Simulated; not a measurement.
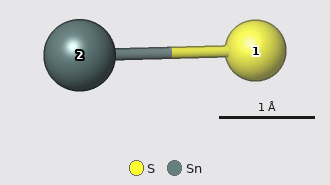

Fig. 1: The structure as given in the input (ball-and-stick view, seen at a tilt; atoms are numbered from 1 in the order of the input). Sticks mark near contacts. Bond lengths as drawn: S–Sn 1.99 Å.

Single-point calculation, with input and output: SnS

System: SnS.
Method: FCI/STO-3G, RHF.

A bond length was changed on purpose from its optimised value.

What the program printed
```
Functional definition: HF
  name "HF"
  exchange = exact_x
  correlation = 0
655 factors; integrals over basis functions are off by at most 4.8e-8 eV
mean field evaluation 1: about -172966.2361 eV, gradient 1.7e1 eV
mean field evaluation 2: about -172966.2567 eV, gradient 1.7e1 eV
mean field evaluation 4: about -172967.9119 eV, gradient 9.3e-1 eV
mean field evaluation 8: about -172967.9146 eV, gradient 1.8e-6 eV
mean field -172967.91456852 eV, -6356.4536185296 hartree, gradient 8.2e-6 eV, S^2 0.000000; 0 other end points of the search recorded, 0 dependent functions left out
23 core orbitals not correlated: weight in the atoms' cores, before any rotation towards them, 1.000 or more for the frozen orbitals, at most 0.000 for the correlated occupied ones
reference -172967.91456852 eV, -6356.4536185296 hartree; 10, 10 occupied and 3, 3 virtual orbitals, 655 factors
state -172970.31600386 eV, -6356.5418696506 hartree
Total energy: -172970.31600386 eV, -6356.5418696506 hartree
```

This output came from the following input.

The input
```yaml
basis:
  gaussian: {orbitals: STO-3G}
crystal:
  periodic: [false, false, false]
  atoms:
    - symbol: S
      position_ang: [0.000000, 0.000000, 0.220926]
    - symbol: Sn
      position_ang: [0.000000, 0.000000, 2.209026]
total_charge: 0
correlation: {method: fci}
```

Command:
```bash
dft run input.yaml --threads 1 --pin off --max-ram 2610MiB --events-out events.jsonl --progress --plain --runs-dir runs
```

Key numbers

| quantity | value |
| --- | --- |
| outcome | converged |
| total energy | −6356.541870 hartree |
| SCF energy | −6356.453619 hartree |
| correlation energy | −0.088251 hartree |
| basis functions | 36 |
| SCF solution under orbital rotations | stable |
| hardware | 1 thread of Arm Neoverse V2, 24 GiB of memory available, shared host |
| wall time | 0.86 s |
| peak memory | 0.099 GiB |
